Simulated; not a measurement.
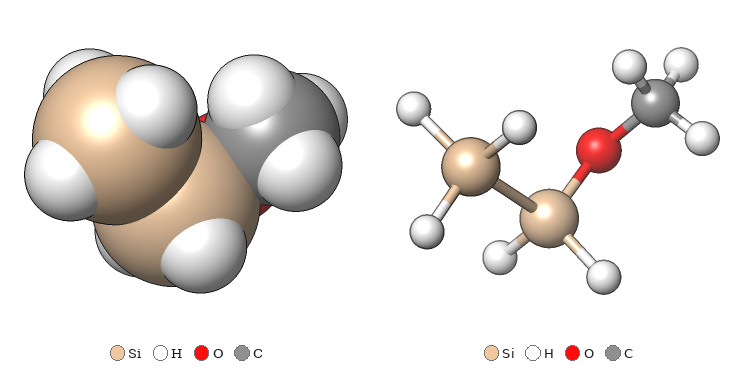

Both panels show the same species.

What is the molecular formula?

CH8OSi2, 12 atoms: 1 carbon, 8 hydrogen, 1 oxygen and 2 silicon.

How many bonds of each kind are drawn?

5 Si–H, 3 C–H, 1 Si–Si, 1 C–O, 1 O–Si. Sticks follow a distance rule.

Give the symmetry (Schoenflies symbol).

C1.

The parts below concern this one geometry. Atoms keep their numbers from picture to picture. The geometry was computed by an optimisation with PBE0-D4/def2-TZVP.

## Shape

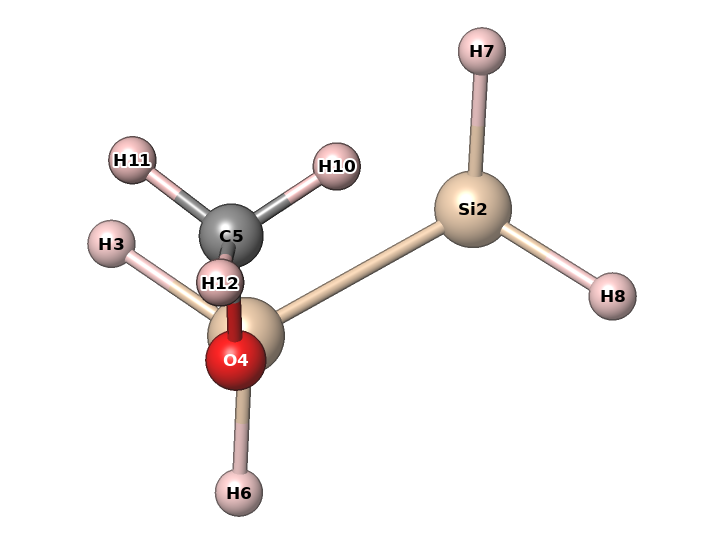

Si1 lies behind O4. The molecule seen nearly along the O4–Si1 bond, O4 in front. Distant atoms are faded towards the background colour.

What is the torsion angle C5–O4–Si1–Si2? The sign is positive where the front bond must turn clockwise to cover the back bond.

62°, synclinal (gauche).

## Vibrations

Harmonic vibrations computed with RKS PBE0-D4/def2-TZVP at a stationary point of the same level.

How many vibrational modes are there, and where do they lie?

30 modes: 59, 86, 97, 161, 234, 354, 405, 509, 609, 745, 775, 827, 894, 932, 934, 945, 1151, 1182, 1213, 1482, 1493, 1497, 2175, 2208, 2215, 2222, 2236, 3010, 3069, 3123 cm⁻¹.

## Dipole moment

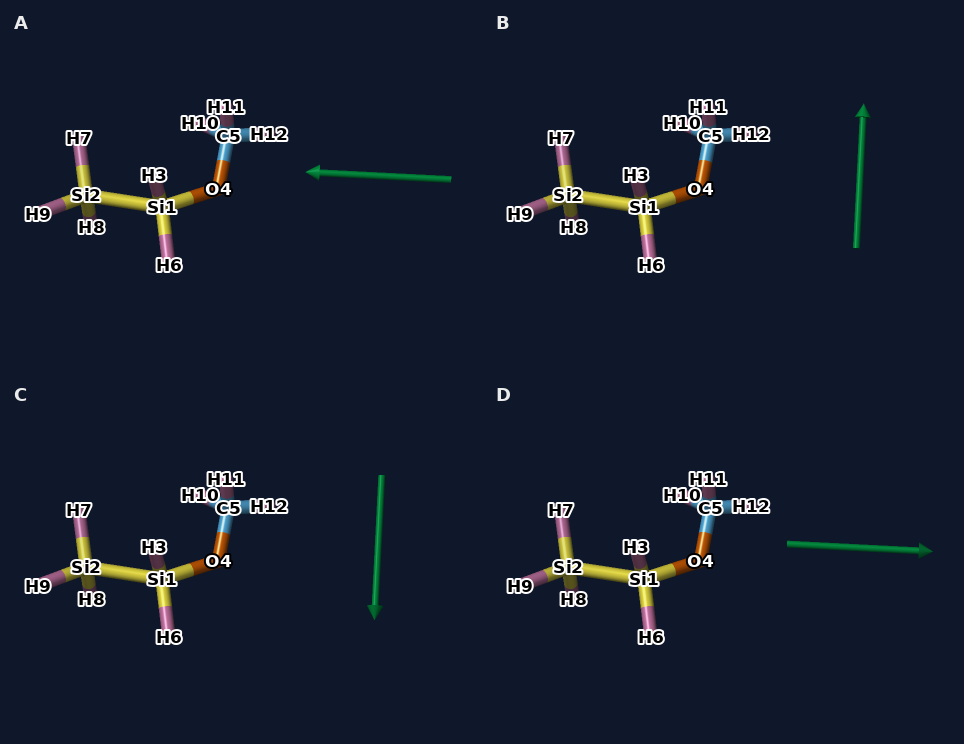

The same molecule four times, each with an arrow. Properties computed with RKS PBE0-D4/def2-TZVP.

Which arrow points along the dipole moment, from the negative to the positive end?

B. The dipole moment is 1.04 D; it points from the side of H6 to the side of H11 (the outermost atoms at the two ends).

## Charges

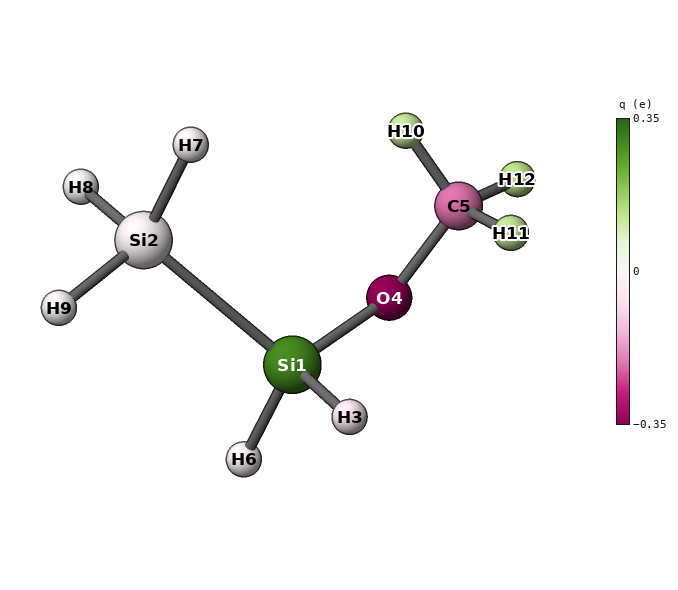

Atoms are coloured by their Mulliken charges. Properties computed with RKS PBE0-D4/def2-TZVP.

Give the Mulliken charges atom by atom.

| atom | value (e) |
| --- | --- |
| Si1 | 0.29 |
| Si2 | −0.02 |
| H3 | −0.04 |
| O4 | −0.34 |
| C5 | −0.21 |
| H6 | −0.02 |
| H7 | −0.01 |
| H8 | −0.01 |
| H9 | −0.01 |
| H10 | 0.12 |
| H11 | 0.12 |
| H12 | 0.14 |

Mulliken values depend strongly on the basis set and can even reverse the polarity of a bond.

Wall times with 12 atoms in the input: PBE0-D4/def2-TZVP, 57 s; PBE0-D4/def2-TZVP vibrational analysis, 1.8 min. They ran on 4 threads (processor not recorded). This isn't a like-for-like benchmark. The program was a development build.
